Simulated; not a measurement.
# GaSb (model cell, started as rocksalt type): phonons and vibrational spectra

Aim: the phonons of GaSb (model cell, started as rocksalt type) at a cell relaxed beforehand at this level. After the zone centre comes a 4×4×4 q mesh on a 12×12×12 k mesh.

Main program and level: unnamed code; DFT LDA, scalar-relativistic, plane waves, PAW.

The structure was built from a prototype and need not be the compound's stable phase.

### 1. The starting structure

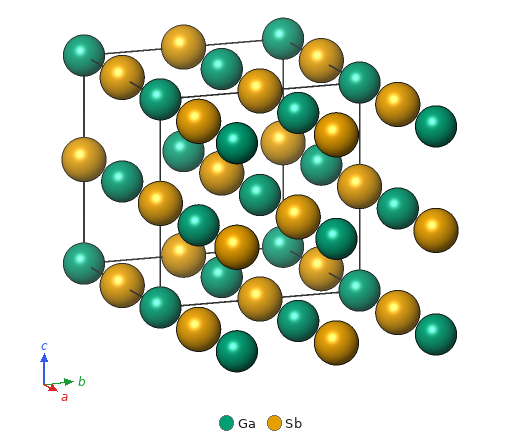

The cell as given, slightly off an axis (gallium teal, antimony orange). 2×1×1 cells are drawn. This picture shows the conventional cell, with its axes. Some periodic images of atoms are drawn too.

### 2. Zone-centre response

The cell comes from relaxations at this level that are not shown. The zone centre comes first: it holds the modes that light can see, as far as symmetry allows. No field response is asked, since the mesh shows no gap.

Input file input.yaml:

```yaml
crystal:
  lattice:
    - [0.0, 2.8225905419, 2.8225905419]
    - [2.8225905419, 0.0, 2.8225905419]
    - [2.8225905419, 2.8225905419, 0.0]
  atoms:
    - { symbol: Ga, position: [0.0, 0.0, 0.0] }
    - { symbol: Sb, position: [0.5, 0.5, 0.5] }
kpoints:
  mp_grid: { grid: [12, 12, 12] }
hamiltonian:
  xc: lda
scf:
  occupations: { method: methfessel_paxton, width: 0.15 }
output:
  eigenvalues: true
phonons:
  method: dfpt
```

On the command line:

```console
dft run input.yaml --threads 4 --pin off --max-ram 7168MiB --backend cpu --events-out ev --progress --plain --runs-dir out
```

Numbers of over 12 decimals in the logs are rounded to 6 here.

What it wrote:

```text
Engine: dft, x86_64-unknown-linux-gnu
Pseudopotentials: kind: paw
Pseudopotential: Ga, paw, valence charge 13, recommended cutoff 420 eV (normal), Ga.paw
Pseudopotential: Sb, paw, valence charge 15, recommended cutoff 420 eV (normal), Sb.paw
Functional definition: SPW92
  exchange = slater_x
  correlation = pw_c
Crystal: 2 atoms, lattice volume = 44.975 Å³
Basis set: ecut = 420 eV, 893 PW (Γ), exchange–correlation on 54×54×54 points (8 copies of the dense FFT grid, shifted against one another)
Bands: 18, of which v1, the nominal top of the filled ones, is band 14 counted from 1 (13 counted from 0)
Symmetry: 48 space group operations
k-points: 163 of 1728 (irreducible under 8 space group operations, time reversal used)
Non-local potential: Ga, projectors of the file, l = 0: 2, l = 1: 2, l = 2: 3, l = 3: 1
Non-local potential: Sb, projectors of the file, l = 0: 2, l = 1: 2, l = 2: 2, l = 3: 2
PAW form: soft (Blöchl's): semilocal exchange-correlation on the pseudo side does not see the compensation charge
PAW frozen core: Ga, regenerated for the run's functional, and the local potential with it (the file was generated under x = pbe(κ = 0.804, μ = 0.219515), c = pbe(β = 0.066725))
PAW frozen core: Sb, regenerated for the run's functional, and the local potential with it (the file was generated under x = pbe(κ = 0.804, μ = 0.219515), c = pbe(β = 0.066725))
PAW one-centre angular grid: Ga, 590 points (default); XC on 64 Gauss nodes
PAW one-centre angular grid: Sb, 590 points (default); XC on 64 Gauss nodes
Initial density: superposition of atomic densities (neutral atoms: chi_scale 0, normalization atom), corrected by the library's trained network
Initial wavefunctions: pseudopotential atomic-orbital guess
Functional: x = slater, c = lda
SCF iter   1: F=—  HF=-10042.746375 eV  |F-HF|=—  |Δ(HF+E_count)|=         —  Δρ=6.79e-3  dr2=7.19e-3  ethr=1.77e-3  ⟨swp⟩=5.2  Hψ=13989  notcnv=0
preconditioner: auto → Kerker (q_TF=auto, 2.521 Å⁻¹)  [metal: Δε(μ)=0.012 eV  Ē_g=21.420 eV  σ=0.150 eV  W_gap=0.07  n_scr=14 (ndim 8)  ℏωp=29.3 eV  f_vac=0.000  D(μ)=1.22/eV (n_scr^D=8)]
SCF iter   2: F=—  HF=-10042.742860 eV  |F-HF|=—  |Δ(HF+E_count)|=   3.51e-3  S|Δr|=    0.00e0  Δρ=3.54e-3  dr2=2.20e-3  ethr=2.57e-5  ⟨swp⟩=2.0  Hψ=5116  notcnv=0
SCF iter   3: F=—  HF=-10042.742384 eV  |F-HF|=—  |Δ(HF+E_count)|=   4.76e-4  S|Δr|=    0.00e0  Δρ=8.44e-4  dr2=1.24e-4  ethr=7.87e-6  ⟨swp⟩=2.0  Hψ=5104  notcnv=0
SCF iter   4: F=—  HF=-10042.742231 eV  |F-HF|=—  |Δ(HF+E_count)|=   1.53e-4  S|Δr|=    0.00e0  Δρ=2.37e-4  dr2=2.25e-5  ethr=4.42e-7  ⟨swp⟩=2.0  Hψ=4381  notcnv=0
SCF iter   5: F=—  HF=-10042.742226 eV  |F-HF|=—  |Δ(HF+E_count)|=   4.49e-6  S|Δr|=    0.00e0  Δρ=1.32e-4  dr2=3.61e-6  ethr=8.02e-8  ⟨swp⟩=2.0  Hψ=5218  notcnv=0
SCF iter   6: F=—  HF=-10042.742224 eV  |F-HF|=—  |Δ(HF+E_count)|=   2.30e-6  S|Δr|=    0.00e0  Δρ=2.13e-5  dr2=2.10e-7  ethr=1.29e-8  ⟨swp⟩=2.0  Hψ=5214  notcnv=0
SCF iter   7: F=—  HF=-10042.742224 eV  |F-HF|=—  |Δ(HF+E_count)|=   4.19e-7  S|Δr|=    0.00e0  Δρ=7.00e-6  dr2=2.22e-8  ethr=7.51e-10  ⟨swp⟩=3.0  Hψ=5618  notcnv=0
SCF iter   8: F=—  HF=-10042.742224 eV  |F-HF|=—  |Δ(HF+E_count)|=   1.05e-8  S|Δr|=    0.00e0  Δρ=1.07e-6  dr2=5.52e-10  ethr=7.93e-11  ⟨swp⟩=2.0  Hψ=5206  notcnv=0
SCF iter   9: F=—  HF=-10042.742224 eV  |F-HF|=—  |Δ(HF+E_count)|=  2.16e-10  S|Δr|=    0.00e0  Δρ=3.18e-7  dr2=3.84e-11  ethr=1.97e-12  ⟨swp⟩=2.0  Hψ=5182  notcnv=0
SCF iter  10: F=-10042.742224 eV  HF=-10042.742224 eV  |F-HF|=1.82e-12  |Δ(HF+E_count)|=  2.00e-11  S|Δr|=    0.00e0  Δρ=3.46e-8  dr2=6.21e-13  ethr=1.00e-12  ⟨swp⟩=5.9  Hψ=12786  notcnv=0
SCF 1 converged in 10 iterations: F = -10042.742224 eV  dr2 = 6.21e-13
  greatest PAW one-centre occupation: 0.998 electrons in one spin orbital (limit 2), on the Sb atom at site 1 (counted from 0), in its partial waves of l = 2
DFPT response loops at Γ: preconditioner auto → Kerker (q_TF=auto, 2.521 Å⁻¹) (partly filled bands, converged f_vac=0.000); β = 1.00, the filter's whole step (`scf.mixing.beta` (0.50) is not read by the response loops under this deck's `scf.mixing.preconditioner`; to damp them name `kerker` or `kerker_dos`, under which they read `scf.mixing.beta`, and type it under 1.00, their step now; both keys bind the ground state too); Broyden in place of MSR1
SCF converged after 10 iterations
Stability not checked: this state was not tested for a lower state beside it, because cold or Methfessel-Paxton smearing, or corrected tetrahedra, fill the levels in a way that the test cannot read (fill_not_monotonic; see scf.lower_state_search)
Free energy (F): -10042.742224 eV
Harris-Foulkes:  -10042.742224 eV  (|F-HF|=1.82e-12)
Internal energy: -10042.742324 eV  (E = F + TS)
E sigma→0 (E₀):  -10042.742249 eV
Entropy (-TS):   0.000100 eV (0.050 meV/atom)
Fermi energy:    10.525135 eV
--- Per-component energies (eV) ---
  E_band       = -183.162922
  E_kinetic    = 325.588628
  E_local      = -3304.749901  (includes V_loc(G=0)·N_el)
  E_nonlocal   = 791.610360
  E_hartree    = 1533.941823
  E_xc         = -207.862135
  E_vxc        = -157.356458  (∫ρ·V_xc dr)
  E_paw        = -6337.606850  (= ΣΔE_a)
  E_vpaw       = -906.139034  (= ΣTr[D̂ρ^β])
  E_aug_tail   = -0.000132  (compensation charges beyond the density's cutoff)
  E_ewald      = -2845.951421
  E_core_change = 2.287303  (= ΣΔE_core)
  E_smearing   = 0.000100  (= −TS)
  E_closure    = -0.000000  (closes the sum)
  Σ components = -10042.742224   (vs F -10042.742224, Δ=0.00e0)
--- Band table (eV; the first three rows and the last of 163) ---
  k-point 0: bands = [... 10 lower, -1.8845, 10.6481, 10.6481, 10.6481, 10.7237, 16.9073, 16.9073, 16.9073]
  k-point 1: bands = [... 10 lower, -1.7910, 9.1720, 10.6439, 10.6439, 11.9373, 16.3647, 16.3647, 16.5098]
  k-point 2: bands = [... 10 lower, -1.5119, 7.5721, 10.6467, 10.6467, 12.7097, 15.3645, 15.3645, 15.8240]
  k-point 162: bands = [... 10 lower, 1.7801, 4.4441, 6.1523, 6.1523, 12.8279, 13.9313, 17.4043, 17.4043]
--- Phonons (Γ-DFPT): 2 representative perturbations + reference, on 163 of 1728 k-points (Σ response iterations 6) ---
  k mesh reduced under 8 symmetry operations, with k and −k counted as one. Each operation leaves every solved perturbation unchanged. A smaller set is not used because it would not reduce the number of displacements times k-points to solve
  ASR residual: 1.521e-6 → 0.000e0 eV/Å²; symmetrization residual: 4.462e-5 eV/Å²
  ASR residual per site (eV/Å²): 2.01e-7 1.52e-6
  Γ frequencies (cm⁻¹): 0.00 0.00 0.00 121.17 121.17 121.17
  non-analytic LO–TO correction: not included (Born effective charges unavailable; polar crystals: no LO–TO splitting at Γ)
```

The job ended after 5.2 s (4 threads of AMD EPYC 9R45 (Zen 5), shared host; peak memory 0.73 GiB).

In the SCF lines HF is the Harris–Foulkes energy and dr2 the Hartree energy of the density residual, in eV; the loop may stop once dr2 is under the threshold and the program's other checks hold. Hψ counts applications of the Hamiltonian.

Numbers from this step:

* volume per atom: 22.49 Å³
* gap on the k-mesh: 0 eV
* sum-rule residual before enforcement: 1.52e-6 eV/Å²
* point group: m-3m
* highest optical mode at the zone centre (no LO-TO term): 121.2 cm⁻¹
* lowest optical zone-centre mode: 121.2 cm⁻¹

Patterns of degenerate modes are one choice out of their space. The modes at Γ (shares of kinetic energy by element, %):

```
mode  frequency (cm⁻¹)  symmetry  Ga %  Sb %
   1               0.0  acoustic    36    64
   2               0.0  acoustic    36    64
   3               0.0  acoustic    36    64
   4             121.2       T1u    64    36
   5             121.2       T1u    64    36
   6             121.2       T1u    64    36
```

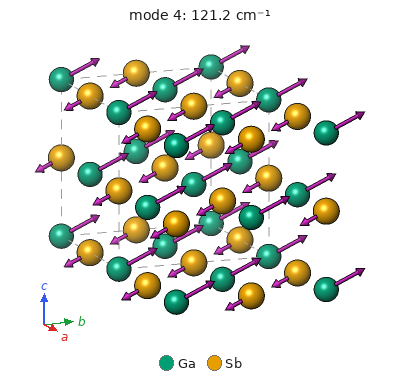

Displacement patterns of mode 4 at Γ; arrows are exaggerated. 2×1×1 conventional cells are drawn. Some periodic images of atoms are drawn too.

Before it was imposed, the acoustic sum rule was missed by 1.5e-6 eV/Å². Small misses are needed for a sound result but don't prove that mesh and cutoff are converged. The lowest optical mode is real, 121 cm⁻¹.

### 3. Phonons on a q mesh

Stability and thermal properties need the whole zone. Linear response on a 4×4×4 q mesh gives force constants as far as a supercell of that size would.

input.yaml: that of step 2 with these lines changed.

```diff
@@ -18 +18,8 @@
   method: dfpt
+  qmesh: [4, 4, 4]
+  temperatures: { t_max: 1000, t_step: 50 }
+  qpath:
+    path:
+      - [[0.0, 0.0, 0.0], [0.5, 0.0, 0.5], [0.625, 0.25, 0.625]]
+      - [[0.375, 0.375, 0.75], [0.0, 0.0, 0.0], [0.5, 0.5, 0.5], [0.5, 0.25, 0.75], [0.5, 0.0, 0.5]]
+    npoints: 10
```

What it wrote:

```text
[...]
Crystal: 2 atoms, lattice volume = 44.975 Å³
Basis set: ecut = 420 eV, 893 PW (Γ), exchange–correlation on 54×54×54 points (8 copies of the dense FFT grid, shifted against one another)
Bands: 18, of which v1, the nominal top of the filled ones, is band 14 counted from 1 (13 counted from 0)
Symmetry: 48 space group operations
k-points: 72 of 1728
[...]
SCF iter   1: F=—  HF=-10042.746290 eV  |F-HF|=—  |Δ(HF+E_count)|=         —  Δρ=6.81e-3  dr2=7.24e-3  ethr=1.77e-3  ⟨swp⟩=5.2  Hψ=6173  notcnv=0
[...]
SCF iter  10: F=-10042.742224 eV  HF=-10042.742224 eV  |F-HF|=0.00e0  |Δ(HF+E_count)|=  1.46e-11  S|Δr|=    0.00e0  Δρ=3.34e-8  dr2=5.56e-13  ethr=1.00e-12  ⟨swp⟩=5.8  Hψ=5536  notcnv=0
SCF 1 converged in 10 iterations: F = -10042.742224 eV  dr2 = 5.56e-13
[...]
iter 1 solved again at ethr=2.44e-7 eV; its pass at ethr=3.10e-3 eV (dr2=6.84e-5 eV) is discarded
SCF iter   1: F=—  HF=-10042.742222 eV  |F-HF|=—  |Δ(HF+E_count)|=         —  Δρ=7.42e-7  dr2=3.16e-10  ethr=2.44e-7  ⟨swp⟩=2.4  Hψ=9115  notcnv=0
eigensolver tolerance schedule: the retry pair's looser diagonalisation over-reported the residual by 216230.73 of it (diagonalisation noise at an unbounded share of the residual, at the tolerance the schedule requests for it); recorded, not acted on — ethr = c·dr2/N_el stays at c = 1.0e-1
[...]
SCF iter   2: F=—  HF=-10042.742224 eV  |F-HF|=—  |Δ(HF+E_count)|=   2.83e-6  S|Δr|=    0.00e0  Δρ=4.08e-7  dr2=7.34e-11  ethr=1.13e-12  ⟨swp⟩=4.0  Hψ=3833  notcnv=0
[...]
SCF iter   5: F=-10042.742224 eV  HF=-10042.742224 eV  |F-HF|=3.64e-12  |Δ(HF+E_count)|=  3.64e-12  S|Δr|=    0.00e0  Δρ=6.83e-8  dr2=2.80e-12  ethr=1.00e-12  ⟨swp⟩=2.1  Hψ=2592  notcnv=0
SCF 2 converged in 5 iterations: F = -10042.742224 eV  dr2 = 2.80e-12
phonons: the bands overlap, so this run is a metal and interpolates without the dipole-dipole term. If the crystal is really an insulator or semiconductor, its LO-TO splitting is missing
NSCF: frozen V_eff on 72 k-points
[...]
DFPT response loops at q = (0, 0, 0) (fractional): preconditioner auto → Kerker (q_TF=auto, 2.521 Å⁻¹) (partly filled bands, converged f_vac=0.000); β = 1.00, the filter's whole step (`scf.mixing.beta` (0.50) is not read by the response loops under this deck's `scf.mixing.preconditioner`; to damp them name `kerker` or `kerker_dos`, under which they read `scf.mixing.beta`, and type it under 1.00, their step now; both keys bind the ground state too); Broyden in place of MSR1
[...]
SCF converged after 10 iterations
[...]
Free energy (F): -10042.742224 eV
[...]
Internal energy: -10042.742324 eV  (E = F + TS)
E sigma→0 (E₀):  -10042.742249 eV
Entropy (-TS):   0.000100 eV (0.050 meV/atom)
Fermi energy:    10.525135 eV
[...]
--- Band table (eV; the first three rows and the last of 72) ---
  k-point 0: bands = [... 10 lower, -1.8845, 10.6481, 10.6481, 10.6481, 10.7237, 16.9073, 16.9073, 16.9073]
  k-point 1: bands = [... 10 lower, -1.7910, 9.1720, 10.6439, 10.6439, 11.9373, 16.3647, 16.3647, 16.5098]
  k-point 2: bands = [... 10 lower, -1.5119, 7.5721, 10.6467, 10.6467, 12.7097, 15.3645, 15.3645, 15.8240]
  k-point 71: bands = [... 10 lower, 1.7801, 4.4441, 6.1523, 6.1523, 12.8279, 13.9313, 17.4043, 17.4043]
--- Phonons (Γ-DFPT): 2 representative perturbations + reference (Σ response iterations 6) ---
  ASR residual: 2.909e-6 → 0.000e0 eV/Å²; symmetrization residual: 4.709e-5 eV/Å²
  ASR residual per site (eV/Å²): 5.79e-8 2.91e-6
  Γ frequencies (cm⁻¹): 0.00 0.00 0.00 121.17 121.17 121.17
--- Phonons (arbitrary-q DFPT): 8 irreducible q on the 4×4×4 mesh ---
  q = [0.0000, 0.0000, 0.0000] (star 1, of the zone-centre solve; hermiticity 3.93e-5, symmetrization 7.85e-12): -0.00 -0.00 0.00 121.17 121.17 121.17
  q = [0.0000, 0.0000, 0.2500] (star 8, 2 solved perturbations on 936 of 1728 k-point pairs; hermiticity 1.33e-5, symmetrization 3.49e-12): 41.84 41.84 82.67 100.04 100.04 115.90
[...]
q = [0.0000, 0.2500, 0.2500] (star 6, 4 solved perturbations in 1608 linear systems a pass and spin channel, the states on 510 of 1728 k-point pairs; hermiticity 2.23e-5, symmetrization 1.00e-12): 18.02 18.02 82.82 125.04 131.53 131.53
[...]
sum rule: each row above includes the acoustic sum rule's correction from the zone centre's row sums; it moved no ω² by more than (0.08 cm⁻¹)²
  mesh force constants: q→R imaginary residual 6.92e-18; ASR residual 2.909e-6 → 0.000e0 eV/Å²; symmetrization residual 8.882e-16 eV/Å²
  interpolated dispersion: 62 rows × 6 modes
  density of states and harmonic sums: on the 20×20×20 q-mesh, interpolated from the force constants of a 4×4×4 supercell (no non-analytic term)
  largest difference from the sums on the solved wave vectors: F 8.28e-3 eV, S 1.19e-5 and C_V 3.62e-6 eV/K
  zero-point energy: 0.035370 eV/cell   skipped modes (ω ≤ 0): 8, of them read as no rigid motion or as one in doubt: 5 (4.500e-3 modes/cell left out, lowest -10.93 cm⁻¹)   left out of the sums: 8.12e-4 of the cell's modes: C_V's classical limit lies that fraction below 3 k_B per atom; for a crystal, a wire or a layer, F and S can be off by more, and a phonons.interpolated_qmesh denser along its periods is the remedy for the sampling
```

It took 2.1 min on 4 threads; peak memory 3.4 GiB; 8.1 min of CPU time.

Numbers from this step:

| Property | Result |
| --- | --- |
| sum-rule residual before enforcement | 2.91e-6 eV/Å² |
| lowest frequency on the path | -10.93 cm⁻¹ |
| highest frequency on the path or at a solved wavevector | 152.7 cm⁻¹ |
| lowest mode on the q mesh (acoustic modes at Γ apart) | 14.15 cm⁻¹ |

Frequencies (cm⁻¹) solved at each irreducible wavevector; negative means imaginary. Frequencies by wavevector, by row:

```
q in reciprocal lattice units  star  mode 1  mode 2  mode 3  mode 4  mode 5  mode 6
                        0 0 0     1       0       0       0   121.2   121.2   121.2
                     0 0 0.25     8    41.8    41.8    82.7     100     100   115.9
                     0 0 -0.5     4    78.8    78.8   108.9   113.6   113.6   138.3
                  0 0.25 0.25     6      18      18    82.8     125   131.5   131.5
                  0 0.25 -0.5    24      52    75.8    76.8   124.1   130.8   146.6
                 0 0.25 -0.25    12    44.6    57.9   101.5   116.7   129.7   130.2
                  0 -0.5 -0.5     3    14.2    14.2    51.7   140.5   140.5   148.5
              0.25 -0.5 -0.25     6    47.4    47.4      96   126.5   138.3   138.3
```

Interpolated from a 4×4×4 q mesh. The phonon branches at the labelled points (cm⁻¹):

```
    point  branch 1  branch 2  branch 3  branch 4  branch 5  branch 6
        Γ         0         0         0       121       121       121
        X        14        14        52       140       140       148
        U        50        54        82       124       130       152
jump to K        50        54        82       124       130       152
        Γ         0         0         0       121       121       121
        L        79        79       109       114       114       138
        W        47        47        96       126       138       138
        X        14        14        52       140       140       148
```

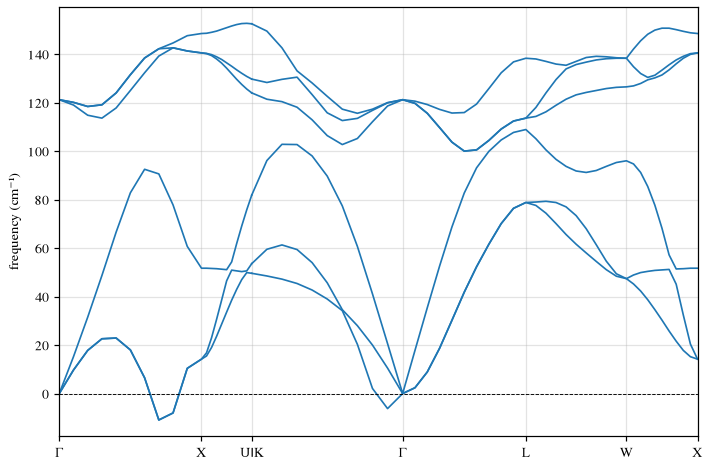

Phonon branches along the path.

The phonon density of states has structure finer than the step of the table below, so its rows give means over 10 cm⁻¹, whole bins alone (the curve runs from -11 to 153 cm⁻¹). Peaks (cm⁻¹: height): 63.0: 0.0540, 93.0: 0.0452, 131.0: 0.145.

Tetrahedra on a 20×20×20 mesh, mean over bins of 2 cm-1. Interpolated from a 4×4×4 q mesh. Phonon density of states against wavenumber; means over each step:

```
wavenumber (cm⁻¹)  phonon density of states (1/cm⁻¹/cell)
                0                                  8.9e-4
               10                                 0.00387
               20                                  0.0122
               30                                  0.0221
               40                                  0.0301
               50                                  0.0467
               60                                  0.0503
               70                                  0.0432
               80                                  0.0309
               90                                  0.0418
              100                                  0.0230
              110                                  0.0306
              120                                  0.0761
              130                                   0.109
              140                                  0.0569
```

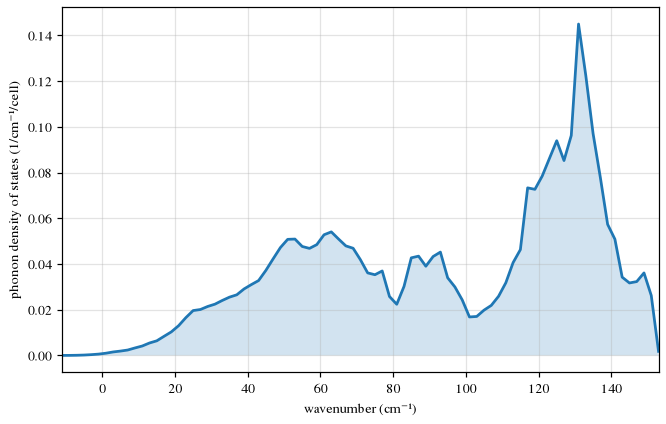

Phonon density of states against wavenumber.

(Part 1 of 2 ends here.)

[Logs are printed without paths, hosts, clocks, repeated set-up lines and the standing remarks that a program may print on its own settings, such as how far it seeks lower states.]

[Hosts, paths, dates, database ids (printed as entryN), source tags and the programs' standing remarks are cut or masked in the printed files.]
